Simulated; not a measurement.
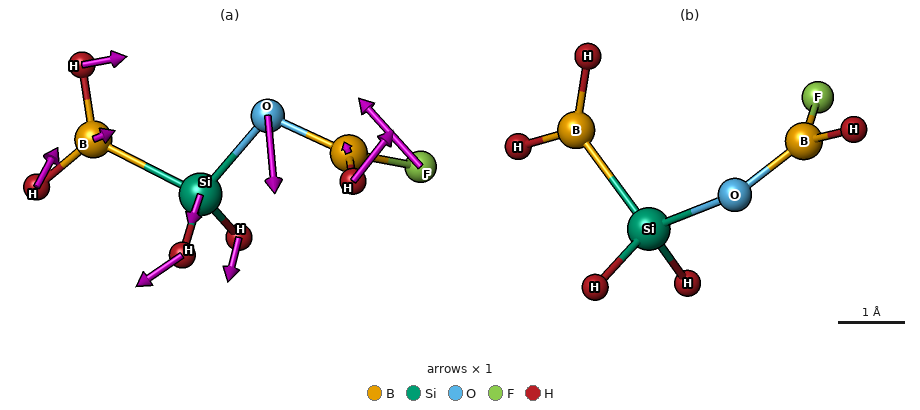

The structure of B2SiH5OF before (left) and after (right) a relaxation, at one scale. The purple arrows give the displacements, at their true length.

The picture is a ball-and-stick view, seen at a tilt.

The run prepares the start of a later molecular dynamics calculation, from a guessed geometry.

Level of theory: UKS B3LYP/6-31G.

Input
```yaml
crystal:
  periodic: [false, false, false]
  atoms:
    - { symbol: B, position_ang: [-0.1796, 1.2213, 1.7691] }
    - { symbol: Si, position_ang: [-0.4552, 0.2215, 0.1362] }
    - { symbol: O, position_ang: [0.9966, -0.5675, -0.2462] }
    - { symbol: B, position_ang: [0.8471, -1.3158, -1.46] }
    - { symbol: F, position_ang: [1.0643, -0.7469, -2.7627] }
    - { symbol: H, position_ang: [-1.1336, 1.9076, 2.1844] }
    - { symbol: H, position_ang: [0.8399, 1.2769, 2.3187] }
    - { symbol: H, position_ang: [-1.4794, -0.7494, 0.3488] }
    - { symbol: H, position_ang: [-0.8253, 1.1481, -0.9173] }
    - { symbol: H, position_ang: [0.4082, -2.4469, -1.368] }
magnetization:
  spin_polarized: true
basis:
  gaussian: { orbitals: "6-31G" }
hamiltonian:
  xc: b3lyp
relax:
  f_tol: 0.02
  max_steps: 40
```

Command:
```bash
dft run input.yaml --threads 1 --pin off --max-ram 2048MiB --backend cpu --events-out ev --progress --plain --runs-dir out
```

Q: Describe what moved and what it gained.

A: The relaxation stopped without meeting its thresholds, so the last structure isn't shown to be converged. It used up its limit of 40 steps. The atom that moves furthest after the best rigid fit is F5 (1.47 Å). By element the largest moves are F 1.47 Å, O 1.33 Å, H 1.04 Å, Si 0.57 Å, B 0.39 Å. Near-neighbour distances that change, for instance: Si2–B4 2.570 → 2.894 Å, O3–B4 1.434 → 1.349 Å, B1–Si2 1.934 → 2.019 Å, Si2–H8 1.427 → 1.503 Å. Bond angles that change, for instance: Si2–O3–B4 110.1° → 136.4°, B1–Si2–O3 108.0° → 113.7°, O3–B4–H10 117.3° → 122.8°. Among other motions, groups turn about Si2–O3 by about 125°, O3–B4 by about 90°. After 34 accepted moves (39 points after the start) the energy has fallen by 1.120 eV. Largest force component: 3.4 eV/Å at the start, 0.04 eV/Å at the end. The line search rejected the trial steps at points 9, 15, 22, 25, 30 of the run, counted from 0. The forces were under the threshold at step 14 (counted from 0), but the run went on from there. The run took 7.4 min on 1 thread of Intel(R) Xeon(R) Processor @ 2.50GHz (Skylake/Cascade Lake) (shared host), peak memory 0.19 GiB.
